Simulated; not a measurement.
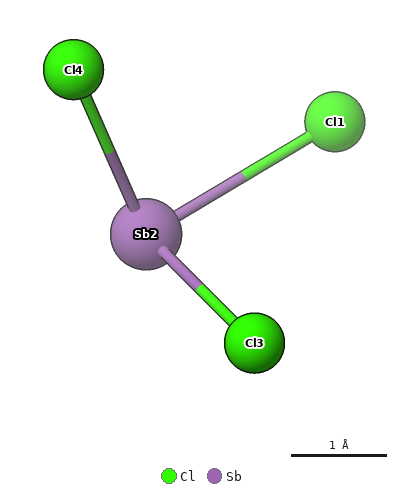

This is the input geometry for a relaxation of SbCl3 (coarse preliminary run). The picture is a ball-and-stick view, seen from a free direction.

The start comes from a force field.

Level of theory: RKS PBE-D4/def2-SVP.

Input
```yaml
crystal:
  periodic: [false, false, false]
  atoms:
    - {symbol: Cl, position_ang: [0.440900, 0.281000, 1.958500]}
    - {symbol: Sb, position_ang: [0.919600, -0.229500, -0.332600]}
    - {symbol: Cl, position_ang: [-0.980600, -1.727400, -0.488000]}
    - {symbol: Cl, position_ang: [-0.324300, 1.615600, -1.158300]}
basis:
  gaussian: {orbitals: def2-SVP}
hamiltonian: {xc: pbe, dispersion: d4}
relax: {f_tol: 0.03, max_steps: 200}
```

> Where does the relaxation end?

After 2 geometry steps the energy has fallen by 0.093 eV. Largest force component: 0.94 eV/Å at the start, 0.011 eV/Å at the end. The atom that moves furthest after the best rigid fit is Sb2 (0.13 Å). By element the largest moves are Sb 0.13 Å, Cl 0.10 Å. Some distances before and after: Sb2–Cl3 2.425 → 2.390 Å, Sb2–Cl4 2.373 → 2.390 Å, Cl1–Sb2 2.396 → 2.390 Å. Bond angles that change, for instance: Cl1–Sb2–Cl3 92.1° → 98.9°, Cl3–Sb2–Cl4 92.7° → 98.8°, Cl1–Sb2–Cl4 93.6° → 98.8°. The run took roughly 8 core-seconds on a shared host.

History of the run:

```
step  E − E(0), eV  largest force component, eV/Å
   0        0.0000                         0.9432
   1       -0.0645                         0.2878
   2       -0.0935                         0.0110
```

The structure at the end:

```xyz
4

Cl    0.5141    0.2919    2.0284
Sb    0.7998   -0.2229   -0.2884
Cl   -0.9658   -1.8149   -0.5345
Cl   -0.2924    1.6856   -1.2259
```

The end point in the same view:

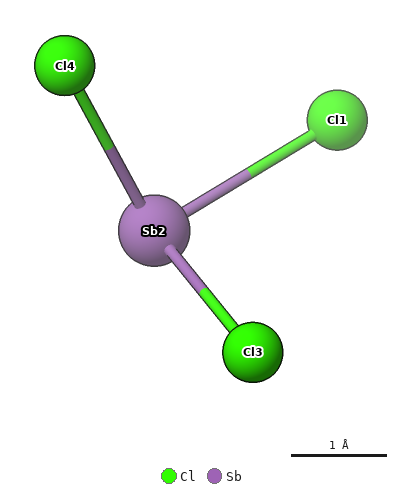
